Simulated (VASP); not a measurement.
# O on Ag(111): which site?, part 2 of 7

Which site of Ag(111) does O prefer, and what does it do to the work function?

VASP 6.6.1, plane waves and PAW; the level of theory is named at each step.

So far. Step 2 (The bulk reference): Energy at zero smearing: -2.71404 eV.

## Step 3: Relaxing the slab

Level of this step: PBE; plane waves and PAW (Ag) (VASP).

System of this step: Ag(111). The cell holds 12 atoms: 12 Ag. Cell: a = 5.862 Å, b = 5.862 Å, c = 19.787 Å, α = 90.0°, β = 90.0°, γ = 60.0°. It derives from Ag. 3 layers of fcc Ag, cut at this functional's lattice. Vacuum lies along c.

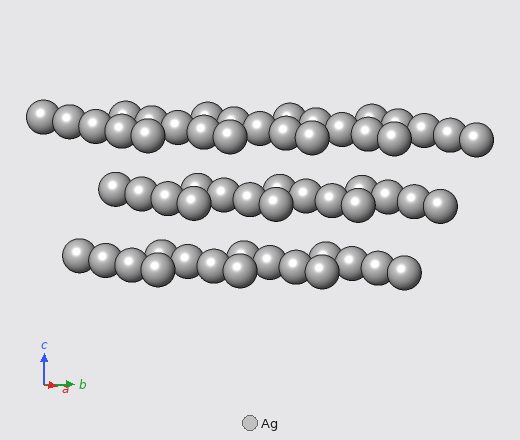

The cell of this step (silver light grey). 2×2×1 cells are drawn. Some periodic images of atoms are drawn too.

The free atoms relax, while those held by selective dynamics keep their cut positions.

File INCAR:

```
SYSTEM = Ag
PREC = Normal
ENCUT = 440
EDIFF = 1E-05
NELM = 120
ISMEAR = 1
SIGMA = 0.15
LREAL = .FALSE.
ALGO = Fast
GGA = PE
NBANDS = 81
LASPH = .TRUE.
LORBIT = 11
LWAVE = .FALSE.
LCHARG = .FALSE.
KPAR = 4
IBRION = 2
NSW = 40
ISIF = 2
EDIFFG = -0.03
POTIM = 0.4
MAXMIX = 40
IDIPOL = 3
LDIPOL = .TRUE.
DIPOL = 0.5 0.5 0.5
```

File POSCAR:

```
Ag
1.0
    5.8624623566      0.0000000000      0.0000000000
    2.9312311783      5.0770413295      0.0000000000
    0.0000000000      0.0000000000     19.7866804700
Ag
12
Selective dynamics
Direct
    0.1666666700      0.1666666700      0.3790428600  F F F
    0.6666666700      0.1666666700      0.3790428600  F F F
    0.1666666700      0.6666666700      0.3790428600  F F F
    0.6666666700      0.6666666700      0.3790428600  F F F
    0.8333333300      0.3333333300      0.5000000000  T T T
    0.3333333300      0.3333333300      0.5000000000  T T T
    0.8333333300      0.8333333300      0.5000000000  T T T
    0.3333333300      0.8333333300      0.5000000000  T T T
    0.0000000000      0.0000000000      0.6209571400  T T T
    0.5000000000      0.0000000000      0.6209571400  T T T
    0.0000000000      0.5000000000      0.6209571400  T T T
    0.5000000000      0.5000000000      0.6209571400  T T T
```

File KPOINTS:

```
Automatic mesh
0
Gamma
6 6 1
0 0 0
```

Potentials, in the order of the species: Ag (PBE family, release 64).

On the command line:

```sh
$ mpirun -np 4 vasp_std
```

What it wrote:

```text
[banner, memory and clock lines left out]
running    4 mpi-ranks, on    1 nodes
 distrk:  each k-point on    1 cores,    4 groups
 distr:  one band on    1 cores,    1 groups

 POSCAR found type information on POSCAR Ag
 POSCAR found :  1 types and      12 ions
 LDA part: xc-table for (Slater+PW92), standard interpolation
 POSCAR, INCAR and KPOINTS ok, starting setup
 FFT: planning ... GRIDC
 FFT: planning ... GRID_SOFT
 FFT: planning ... GRID
 WAVECAR not read
 entering main loop
       N       E                     dE             d eps       ncg     rms          rms(c)
DAV:   1     0.765406017794E+03    0.76541E+03   -0.54734E+04  1134   0.122E+03
DAV:   2    -0.706995957287E+00   -0.76611E+03   -0.72525E+03  1273   0.279E+02
DAV:   3    -0.315600187908E+02   -0.30853E+02   -0.30208E+02  1218   0.536E+01
DAV:   4    -0.320245013978E+02   -0.46448E+00   -0.46312E+00  1353   0.676E+00
DAV:   5    -0.320333014848E+02   -0.88001E-02   -0.87978E-02  1322   0.911E-01    0.138E+01
RMM:   6    -0.298018268254E+02    0.22315E+01   -0.80632E+00  1138   0.115E+01    0.918E+00
RMM:   7    -0.297547159288E+02    0.47111E-01   -0.56533E-01  1138   0.228E+00    0.530E+00
RMM:   8    -0.297367700550E+02    0.17946E-01   -0.53327E-02  1138   0.881E-01    0.468E-01
RMM:   9    -0.297348029218E+02    0.19671E-02   -0.10553E-02  1140   0.387E-01    0.951E-02
RMM:  10    -0.297347065934E+02    0.96328E-04   -0.13837E-03  1166   0.114E-01    0.845E-02
RMM:  11    -0.297344411026E+02    0.26549E-03   -0.55731E-04  1136   0.786E-02    0.317E-02
RMM:  12    -0.297344495501E+02   -0.84474E-05   -0.10440E-04  1102   0.354E-02    0.238E-02
RMM:  13    -0.297344749923E+02   -0.25442E-04   -0.24884E-05   722   0.157E-02    0.160E-02
RMM:  14    -0.297346615879E+02   -0.18660E-03   -0.83435E-05   919   0.227E-02    0.113E-02
RMM:  15    -0.297346895967E+02   -0.28009E-04   -0.89467E-06   668   0.781E-03    0.726E-03
RMM:  16    -0.297347761006E+02   -0.86504E-04   -0.11463E-05   674   0.811E-03    0.422E-03
RMM:  17    -0.297348130202E+02   -0.36920E-04   -0.48730E-06   653   0.511E-03    0.303E-03
RMM:  18    -0.297348507294E+02   -0.37709E-04   -0.14791E-06   521   0.346E-03    0.197E-03
RMM:  19    -0.297348930394E+02   -0.42310E-04   -0.13195E-06   337   0.271E-03    0.924E-04
RMM:  20    -0.297349058346E+02   -0.12795E-04   -0.64293E-07   375   0.284E-03    0.122E-03
RMM:  21    -0.297349103068E+02   -0.44722E-05   -0.30050E-07   171   0.183E-03
   1 F= -.29734910E+02 E0= -.29733176E+02  d E =-.297349E+02
 curvature:   0.00 expect dE= 0.000E+00 dE for cont linesearch  0.000E+00
 trial: gam= 0.00000 g(F)=  0.612E-03 g(S)=  0.000E+00 ort = 0.000E+00 (trialstep = 0.100E+01)
 search vector abs. value=  0.612E-03
 bond charge predicted
       N       E                     dE             d eps       ncg     rms          rms(c)
DAV:   1    -0.297354027040E+02   -0.49687E-03   -0.16465E-01  1193   0.126E+00    0.226E-02
RMM:   2    -0.297354228742E+02   -0.20170E-04   -0.89325E-04  1137   0.153E-01    0.129E-02
RMM:   3    -0.297354562790E+02   -0.33405E-04   -0.14633E-04  1101   0.621E-02    0.185E-02
RMM:   4    -0.297354983758E+02   -0.42097E-04   -0.47826E-05   895   0.305E-02    0.515E-03
RMM:   5    -0.297354984146E+02   -0.38819E-07   -0.83261E-06   643   0.137E-02
   2 F= -.29735498E+02 E0= -.29733851E+02  d E =-.588108E-03
[...]
3 F= -.29736940E+02 E0= -.29735534E+02  d E =-.202995E-02
[...]
4 F= -.29738295E+02 E0= -.29737376E+02  d E =-.338463E-02
[...]
5 F= -.29739029E+02 E0= -.29738212E+02  d E =-.733674E-03
[...]
6 F= -.29740847E+02 E0= -.29740289E+02  d E =-.255190E-02
 curvature:  -7.87 expect dE=-0.128E-02 dE for cont linesearch -0.794E-03
 ZBRENT: increasing intervall
 opt :  11.0139  next Energy=   -29.741759 (dE=-0.346E-02)
 bond charge predicted
       N       E                     dE             d eps       ncg     rms          rms(c)
DAV:   1    -0.297326883644E+02    0.81488E-02   -0.18118E+01  1134   0.134E+01    0.217E-01
RMM:   2    -0.297406471324E+02   -0.79588E-02   -0.81774E-02  1138   0.156E+00    0.601E-02
RMM:   3    -0.297418797167E+02   -0.12326E-02   -0.11648E-02  1140   0.589E-01    0.554E-02
RMM:   4    -0.297420874005E+02   -0.20768E-03   -0.23431E-03  1171   0.232E-01    0.337E-02
RMM:   5    -0.297421462677E+02   -0.58867E-04   -0.54965E-04  1135   0.109E-01    0.440E-02
RMM:   6    -0.297421651165E+02   -0.18849E-04   -0.13350E-04  1084   0.520E-02    0.356E-02
RMM:   7    -0.297421711844E+02   -0.60679E-05   -0.37440E-05   869   0.268E-02
   7 F= -.29742171E+02 E0= -.29742198E+02  d E =-.387624E-02
 curvature:  -9.04 expect dE=-0.116E-03 dE for cont linesearch -0.275E-04
 trial: gam= 0.00000 g(F)=  0.128E-04 g(S)=  0.000E+00 ort =-0.688E-04 (trialstep = 0.308E+01)
 search vector abs. value=  0.128E-04
 reached required accuracy - stopping structural energy minimisation
```

Wall time 5.1 min (4 MPI ranks of AMD EPYC 7R43, shared host); peak memory 1.7 GiB.

From OUTCAR (step 3):

```text
  LATTYP: Found a hexagonal cell.
 ALAT       =     5.8624623566
 C/A-ratio  =     3.3751484046

 Subroutine GETGRP returns: Found 12 space group operations
 (whereof  6 operations were pure point group operations)

The static configuration has the point symmetry C_3v.
 The point group associated with its full space group is D_3d.

 Found      7 irreducible k-points:

   k-points           NKPTS =      7   k-points in BZ     NKDIM =      7   number of bands    NBANDS=     81

   dimension x,y,z NGX =    30 NGY =   30 NGZ =  108
   dimension x,y,z NGXF=    60 NGYF=   60 NGZF=  216

   ENCUT  =  440.0 eV  32.34 Ry    5.69 a.u.  10.03 10.03 33.84*2*pi/ulx,y,z

   NELECT =     132.0000    total number of electrons

 dipolmoment           0.000000      0.000000      0.000277 electrons x Angstroem

 E-fermi :   0.0017

 k-point     1 :       0.0000    0.0000    0.0000
  band No.  band energies     occupation
    ...
     59      -2.6655      2.00000
     60      -2.6417      2.00000
     61      -2.6417      2.00000
     62      -2.6417      2.00000
     63      -1.2545      2.00000
     64       0.4139     -0.00071
     65       0.4139     -0.00071
     66       0.4140     -0.00071
     67       0.5304     -0.00001
     68       1.2898     -0.00000
    ...

 k-point     2 :       0.1667    0.0000    0.0000
  band No.  band energies     occupation
    ...
     60      -2.7556      2.00000
     61      -2.7556      2.00000
     62      -2.7474      2.00000
     63      -1.0726      2.00000
     64      -1.0273      2.00000
     65       0.1178      0.03397
     66       0.1178      0.03396
     67       0.2314     -0.05252
     68       0.8801     -0.00000
     69       1.2469     -0.00000
    ...

  Total       -2.2443990     -2.2443990     -0.1002828      0.0000000      0.0000000     -0.0000000
  in kB       -6.1058613     -6.1058613     -0.2728181      0.0000000      0.0000000     -0.0000000
  external PRESSURE =      -4.1615136 kB  Pullay stress =       0.0000000 kB

  energy-cutoff  :      440.00
  volume of cell :      588.93
      direct lattice vectors                 reciprocal lattice vectors
     5.862462357  0.000000000  0.000000000     0.170576788 -0.098482555  0.000000000
     2.931231178  5.077041330  0.000000000     0.000000000  0.196965109  0.000000000
     0.000000000  0.000000000 19.786680470     0.000000000  0.000000000  0.050539048

 POSITION                                       TOTAL-FORCE (eV/Angst)
 -----------------------------------------------------------------------------------
      1.46562      0.84617      7.50000         0.000000     -0.000000     -0.006738
      4.39685      0.84617      7.50000        -0.000000      0.000000     -0.006738
      2.93123      3.38469      7.50000        -0.000000     -0.000000     -0.006738
      5.86246      3.38469      7.50000        -0.000000      0.000000     -0.006738
      5.86246      1.69235      9.86442         0.000000     -0.000000      0.008857
      2.93123      1.69235      9.86442         0.000000     -0.000000      0.008857
      7.32808      4.23087      9.86442        -0.000000     -0.000000      0.008857
      4.39685      4.23087      9.86442         0.000000      0.000000      0.008857
      0.00000      0.00000     12.23098        -0.000000     -0.000000     -0.002119
      2.93123      0.00000     12.23098        -0.000000     -0.000000     -0.002119
      1.46562      2.53852     12.23098        -0.000000     -0.000000     -0.002119
      4.39685      2.53852     12.23098        -0.000000     -0.000000     -0.002119
 -----------------------------------------------------------------------------------
    total drift:                                0.000000      0.000000      0.086195

  FREE ENERGIE OF THE ION-ELECTRON SYSTEM (eV)
  ---------------------------------------------------
  free  energy   TOTEN  =       -29.7421711844 eV

  energy  without entropy=      -29.7422524830  energy(sigma->0) =      -29.74219828

 reached required accuracy - stopping structural energy minimisation

 vacuum level on the upper side and lower side of the slab         4.413         4.430

 total charge
# of ion       s       p       d       tot
------------------------------------------
    1        0.419   0.206   9.178   9.803
    2        0.419   0.206   9.178   9.803
    3        0.419   0.206   9.178   9.803
    4        0.419   0.206   9.178   9.803
    5        0.403   0.265   9.176   9.844
    6        0.403   0.265   9.176   9.844
    7        0.403   0.265   9.176   9.844
    8        0.403   0.265   9.176   9.844
    9        0.419   0.206   9.178   9.803
   10        0.419   0.206   9.178   9.803
   11        0.419   0.206   9.178   9.803
   12        0.419   0.206   9.178   9.803
--------------------------------------------------
tot          4.965   2.710 110.125 117.800

[... 7 further parts left out ...]
```

CONTCAR:

```
Ag
   1.00000000000000
     5.8624623566000000    0.0000000000000000    0.0000000000000000
     2.9312311783000000    5.0770413295000001    0.0000000000000000
     0.0000000000000000    0.0000000000000000   19.7866804700000003
  Ag
    12
Selective dynamics
Direct
     0.1666666699999979    0.1666666699999979    0.3790428599999984   F   F   F
     0.6666666699999979    0.1666666699999979    0.3790428599999984   F   F   F
     0.1666666699999979    0.6666666699999979    0.3790428599999984   F   F   F
     0.6666666699999979    0.6666666699999979    0.3790428599999984   F   F   F
     0.8333333300000021    0.3333333300000021    0.4985386084332203   T   T   T
     0.3333333300000021    0.3333333300000021    0.4985386084332203   T   T   T
     0.8333333300000021    0.8333333300000021    0.4985386084332203   T   T   T
     0.3333333300000021    0.8333333300000021    0.4985386084332203   T   T   T
     0.0000000000000000    0.0000000000000000    0.6181420106409315   T   T   T
     0.5000000000000000    0.0000000000000000    0.6181420106409315   T   T   T
     0.0000000000000000    0.5000000000000000    0.6181420106409315   T   T   T
     0.5000000000000000    0.5000000000000000    0.6181420106409315   T   T   T
```

The run keeps the 6 symmetry operations of its start, so it cannot find a distortion of lower symmetry.

Relaxation path:

```
step  energy less that of the first step (eV)  largest force (eV/Å)
   1                                   0.0000                0.0630
   2                                  -0.0006                0.0542
   3                                  -0.0020                0.0300
   4                                  -0.0034                0.0680
   5                                  -0.0041                0.0568
   6                                  -0.0059                0.0321
   7                                  -0.0073                0.0089
```

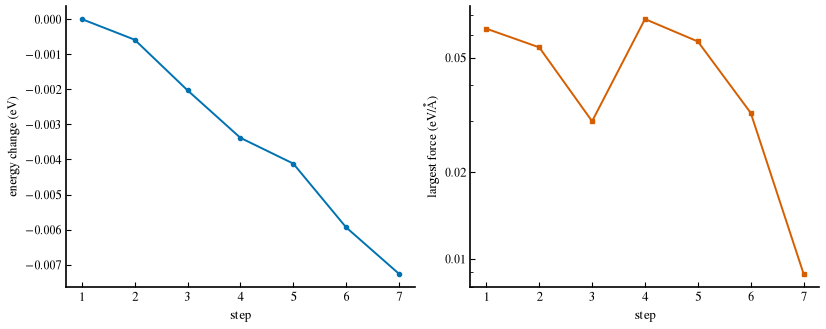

Energy and largest force along the relaxation.

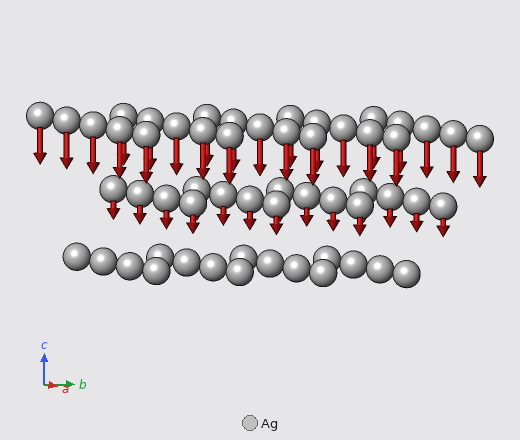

Displacements in the relaxation, exaggerated; the longest in the cell stands for 0.06 Å. 2×2×1 cells are drawn. Some periodic images of atoms are drawn too.

The atoms that moved most (Å):

```
atom     dx     dy      dz  length
Ag12  0.000  0.000  -0.056   0.056
Ag11  0.000  0.000  -0.056   0.056
Ag10  0.000  0.000  -0.056   0.056
 Ag9  0.000  0.000  -0.056   0.056
 Ag8  0.000  0.000  -0.029   0.029
 Ag7  0.000  0.000  -0.029   0.029
 Ag6  0.000  0.000  -0.029   0.029
 Ag5  0.000  0.000  -0.029   0.029
```

Final coordinates:

```xyz
12
Lattice="5.8625 0.0000 0.0000 2.9312 5.0770 0.0000 0.0000 0.0000 19.7867" Properties=species:S:1:pos:R:3
Ag    1.4656    0.8462    7.5000
Ag    4.3968    0.8462    7.5000
Ag    2.9312    3.3847    7.5000
Ag    5.8625    3.3847    7.5000
Ag    5.8625    1.6923    9.8644
Ag    2.9312    1.6923    9.8644
Ag    7.3281    4.2309    9.8644
Ag    4.3968    4.2309    9.8644
Ag    0.0000    0.0000   12.2310
Ag    2.9312    0.0000   12.2310
Ag    1.4656    2.5385   12.2310
Ag    4.3968    2.5385   12.2310
```

Numbers from this step:

| Quantity | Value |
| --- | --- |
| electronic cycles | 59 |
| electrons | 132 |
| free energy (TOTEN) | -29.74 eV |
| Fermi energy | 0.0017 eV |
| dipole moment | 0, 0, 2.77e-4 e·Å |

The run ended after 7 ionic steps, 0.007 eV below its first step, once the forces on the free atoms met EDIFFG = -0.03.

(Continued in part 3 of 7.)

[Lines on the potential files, build, host, timing and source positions are cut from VASP's logs without a mark.]

[Logs are printed without paths, hosts, clocks, repeated set-up lines and the standing remarks that a program may print on its own settings, such as how far it seeks lower states.]

[Hosts, paths, dates, database ids (printed as entryN), source tags and the programs' standing remarks are cut or masked in the printed files.]

[Runs that stopped without an error message from VASP are left out.]

[In band tables of VASP the shares of atoms and orbitals are scaled to a sum of 1 inside the atoms' spheres.]
